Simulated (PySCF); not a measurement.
# C₅H₉N: a tour of settings, part 2 of 2

PySCF 2.14.0. Atoms count from 0.

## Step 5: TDDFT and polarisability: PBE/def2-SVPD

What the job is given:

```
{"job": {"kind": "uv", "xc": "PBE", "basis": "def2-SVPD", "nstates": 25, "ntriplets": 2, "tda": true, "scf": {"max_cycle": 98}}, "charge": 0, "multiplicity": 1}
N      1.927367    -0.106404    -0.244361
C      0.262727     0.231064     0.584627
C     -0.188580     1.143094    -0.444927
C     -1.551697     0.525087    -0.488596
C     -1.557079    -0.704059    -0.004946
C     -0.199182    -1.135869     0.455150
H      2.467950     0.749496    -0.312466
H      2.465795    -0.769253     0.303600
H      0.759576     0.557793     1.415642
H     -0.201352     2.145609    -0.014618
H      0.228408     1.211214    -1.453069
H     -2.393930     1.055417    -0.898989
H     -2.404290    -1.366064     0.050086
H      0.215202    -1.877891    -0.232237
H     -0.219476    -1.573365     1.454498
```

Method: TDA PBE/def2-SVPD, vertical, gas phase, core orbitals frozen in the response.

The log of the run:

```text
final grid: 115384 points
cycle   1  E = -249.9716421639  dE =  6.233e-01  |g| = 6.035e-01  |ddm| = 7.948e+00
cycle   2  E = -249.6728869185  dE =  2.988e-01  |g| = 1.230e+00  |ddm| = 6.552e+00
cycle   3  E = -250.0458990283  dE = -3.730e-01  |g| = 3.126e-01  |ddm| = 5.544e+00
cycle   4  E = -250.0704716463  dE = -2.457e-02  |g| = 8.002e-02  |ddm| = 7.528e-01
cycle   5  E = -250.0719636138  dE = -1.492e-03  |g| = 2.432e-02  |ddm| = 2.555e-01
cycle   6  E = -250.0720929343  dE = -1.293e-04  |g| = 7.939e-03  |ddm| = 7.728e-02
cycle   7  E = -250.0721088383  dE = -1.590e-05  |g| = 1.184e-03  |ddm| = 2.915e-02
cycle   8  E = -250.0721091594  dE = -3.212e-07  |g| = 4.443e-04  |ddm| = 4.640e-03
cycle   9  E = -250.0721092061  dE = -4.664e-08  |g| = 1.316e-04  |ddm| = 1.273e-03
cycle  10  E = -250.0721092103  dE = -4.249e-09  |g| = 4.176e-05  |ddm| = 4.388e-04
cycle  11  E = -250.0721092101  dE =  1.882e-10  |g| = 4.926e-05  |ddm| = 1.966e-04
cycle  12  E = -250.0721092108  dE = -6.563e-10  |g| = 5.275e-06  |ddm| = 1.104e-04
converged SCF energy = -250.0721092108

Static polarisability (au): isotropic 72.080, principal 55.549 74.006 86.686

Singlet excitations
state   eV       nm        f      main configurations
  1   4.5052    275.2   0.00003   H->L+1 0.98
  2   4.7524    260.9   0.01872   H->L 0.89
  3   5.2719    235.2   0.01792   H->L+2 0.99
  4   5.4950    225.6   0.01914   H-1->L 0.94
  5   5.9957    206.8   0.00001   H->L+3 0.95
  6   6.0408    205.2   0.01114   H-2->L+1 0.86, H-1->L+1 0.09
  7   6.1411    201.9   0.00524   H->L+4 0.96
  8   6.2867    197.2   0.00281   H-1->L+2 0.95
  9   6.3168    196.3   0.02488   H->L+5 0.94
 10   6.7986    182.4   0.00455   H-2->L+2 0.98
 11   6.8026    182.3   0.00021   H->L+6 0.98
 12   7.0155    176.7   0.02348   H-1->L+3 0.65, H-1->L+1 0.15, H-3->L 0.13
 13   7.0223    176.6   0.04863   H->L+7 0.95
 14   7.0751    175.2   0.01906   H-3->L 0.55, H-1->L+3 0.30, H-1->L+1 0.10
 15   7.0923    174.8   0.27422   H-2->L 0.46, H-2->L+4 0.21
 16   7.1445    173.5   0.01398   H-1->L+4 0.90
 17   7.3479    168.7   0.05909   H-1->L+5 0.91
 18   7.3492    168.7   0.14925   H-1->L+1 0.36, H-3->L 0.27, H-5->L+1 0.08
 19   7.4153    167.2   0.02633   H-3->L+1 0.92
 20   7.5062    165.2   0.02186   H->L+8 0.94
 21   7.5355    164.5   0.00060   H-2->L+3 0.99
 22   7.6576    161.9   0.02611   H->L+9 0.78, H-2->L+4 0.20
 23   7.8695    157.6   0.00420   H-1->L+6 0.92
 24   7.8701    157.5   0.02758   H-2->L+5 0.88
 25   7.9892    155.2   0.06588   H-2->L+4 0.35, H-1->L+7 0.16, H-2->L 0.11

Triplet excitations (Tamm-Dancoff, eV): 3.7712 4.2726
```

It took 24 s on 1 thread of Arm Neoverse V2, shared host; peak memory 0.64 GiB.

A normal end doesn't make this result sound: one atom of the first bond was moved so that the bond is 1.3 times as long. Its HOMO lies at -5.09 eV, against -6.87 eV in step 3 (PBE0/def2-SVPD), a different level, so the two don't compare directly.

## Step 6: Excited states and response: HCTH407/def2-SVPD in cyclohexane

The job, as its differences from that of step 5:

```diff
@@ -1,4 +1,4 @@
-{"job": {"kind": "uv", "xc": "PBE", "basis": "def2-SVPD", "nstates": 25, "ntriplets": 2, "tda": true, "scf": {"max_cycle": 98}}, "charge": 0, "multiplicity": 1}
+{"job": {"kind": "uv", "xc": "HCTH407", "basis": "def2-SVPD", "solvent": "cyclohexane", "nstates": 6, "ntriplets": 2, "tda": true, "scf": {"level_shift": 0.1, "aux": "def2-universal-jkfit"}}, "charge": 0, "multiplicity": 1}
 N      1.927367    -0.106404    -0.244361
-C      0.262727     0.231064     0.584627
+C      0.646875     0.153187     0.393322
 C     -0.188580     1.143094    -0.444927
```

With the program's defaults for keys left out, this is: TDA HCTH407/def2-SVPD, vertical, IEF-PCM cyclohexane (non-equilibrium linear response), core orbitals frozen in the response.

The log of the run:

```text
final grid: 115384 points
cycle   1  E = -250.4406797384  dE =  4.768e-01  |g| = 4.849e-01  |ddm| = 6.292e+00
cycle   2  E = -250.4103885050  dE =  3.029e-02  |g| = 6.290e-01  |ddm| = 4.861e+00
cycle   3  E = -250.5039713544  dE = -9.358e-02  |g| = 8.886e-02  |ddm| = 2.005e+00
cycle   4  E = -250.5062834371  dE = -2.312e-03  |g| = 2.508e-02  |ddm| = 3.377e-01
cycle   5  E = -250.5064310232  dE = -1.476e-04  |g| = 3.398e-03  |ddm| = 1.557e-01
cycle   6  E = -250.5064329726  dE = -1.949e-06  |g| = 1.666e-03  |ddm| = 1.646e-02
cycle   7  E = -250.5064336370  dE = -6.644e-07  |g| = 5.363e-04  |ddm| = 5.188e-03
cycle   8  E = -250.5064337005  dE = -6.349e-08  |g| = 1.054e-04  |ddm| = 2.285e-03
cycle   9  E = -250.5064337032  dE = -2.683e-09  |g| = 2.172e-05  |ddm| = 6.126e-04
cycle  10  E = -250.5064337033  dE = -1.093e-10  |g| = 6.126e-06  |ddm| = 1.731e-04
level shift removed, Fock matrix diagonalised once more
converged SCF energy = -250.5064337033

Static polarisability (au): isotropic 75.522, principal 61.694 80.256 84.616

Singlet excitations
state   eV       nm        f      main configurations
  1   5.1324    241.6   0.00065   H->L 1.00
  2   5.5048    225.2   0.01183   H->L+1 1.00
  3   5.7668    215.0   0.00060   H-1->L+1 1.00
  4   6.0871    203.7   0.00247   H->L+2 0.99
  5   6.3245    196.0   0.00376   H-1->L+2 1.00
  6   6.3325    195.8   0.00163   H->L+3 1.00

Triplet excitations (Tamm-Dancoff, eV): 4.4010 5.1222
```

Wall time 15 s (1 thread of Arm Neoverse V2, shared host); peak memory 0.73 GiB.

Key values: HOMO -5.60 eV, LUMO -0.48 eV; lowest singlet 5.13 eV.

## Step 7: Run by run: electronic excitations

Excitations and ground-state properties, with basis size and wall time:

```
                             run  lowest singlet (eV)  brightest (eV)      f  gap (eV)  α (Å³)  μ (D)  functions  time
                  PBE0/def2-SVPD                 6.36            7.36  0.156      7.54    9.64   1.26        192  25 s
HCTH407/def2-SVPD in cyclohexane                 5.13            5.50  0.012      5.13   11.19   1.40        192  15 s
```

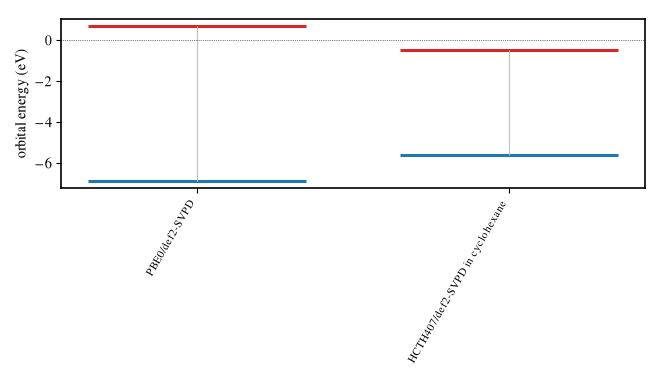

HOMO (blue) and LUMO (red) run by run.

## Step 8: Summary of results

This closing draws on all 2 parts.

```
                                                                  quantity                                            value
                                largest coupling of the table (PBE0/pcJ-1)  1J(C,H) C3–H11, 159.2 Hz (mean over like pairs)
                                           lowest singlet (PBE0/def2-SVPD)                      6.36 eV (195 nm), f = 0.012
                                  brightest single state of those computed                      state 6, 7.36 eV, f = 0.156
potential on the surface of density 0.002 e/bohr³, 1st and 99th percentile                               -1.65 V and 1.29 V
                                               range of the lowest singlet                                  5.13 to 6.36 eV
                                             property runs in this session  5, of which 0 failed and 2 gave unsound results
```

**Reading.** Single values in the summary come from the first sound run of each kind (PBE0/pcJ-1; PBE0/def2-SVPD), which need not be the best level. Of the pairs tabulated at PBE0/pcJ-1, C3–H11 (mean over like pairs) couples most strongly (159.2 Hz; Fermi contact 158.3 Hz). Couplings across rotatable bonds belong to this one conformer; where others are populated, the observed values are averages. The lowest singlet, at 6.36 eV, is HOMO−1→LUMO+1 0.78, HOMO→LUMO+1 0.12 and is weak; of the 25 states computed, the strongest absorption comes from state 6 at 7.36 eV. At PBE0/def2-SVPD, states above −ε(HOMO) (6.87 eV) lie where TDDFT describes them poorly and they hang on the basis; the brightest is among them. The lowest singlet runs from 5.13 eV (HCTH407/def2-SVPD in cyclohexane) to 6.36 eV (PBE0/def2-SVPD), while the orbital gap spans 5.13 to 7.54 eV. The lowest state need not be the same one in every run. The runs solved for a few states only, so the brightest column depends on that window.
